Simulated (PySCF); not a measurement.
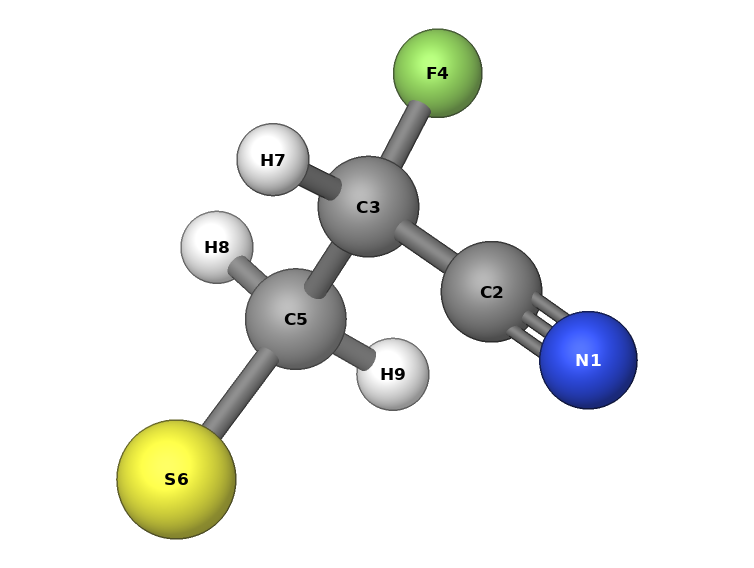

Charge 0, doublet. The geometry was computed by an optimisation with GFN2-xTB. No frequency run is at hand to confirm it as a minimum. Level of theory: UKS B3LYP, pcH-1 on C F H N S, non-relativistic (PySCF 2.14.0).

Give the isotropic hyperfine couplings (Fermi-contact term alone) of N1, C2, C3, F4, C5, S6, H7, H8, H9.

| atom | isotope | a_iso (MHz) |
| --- | --- | --- |
| N1 | 14N | 0.1 |
| C2 | 13C | −0.6 |
| C3 | 13C | −3.8 |
| F4 | 19F | −4.3 |
| C5 | 13C | −16.6 |
| S6 | 33S | 16.1 |
| H7 | 1H | −0.7 |
| H8 | 1H | 83.2 |
| H9 | 1H | 72.1 |

The run warned: orbitally degenerate or nearly so: second-order g, spin-orbit hyperfine and D do not apply.

The PySCF run behind this (9 atoms in its input) took 33 s of wall time on one thread of Arm Neoverse V1, with a peak memory of 0.66 GiB. The host was shared with other jobs.
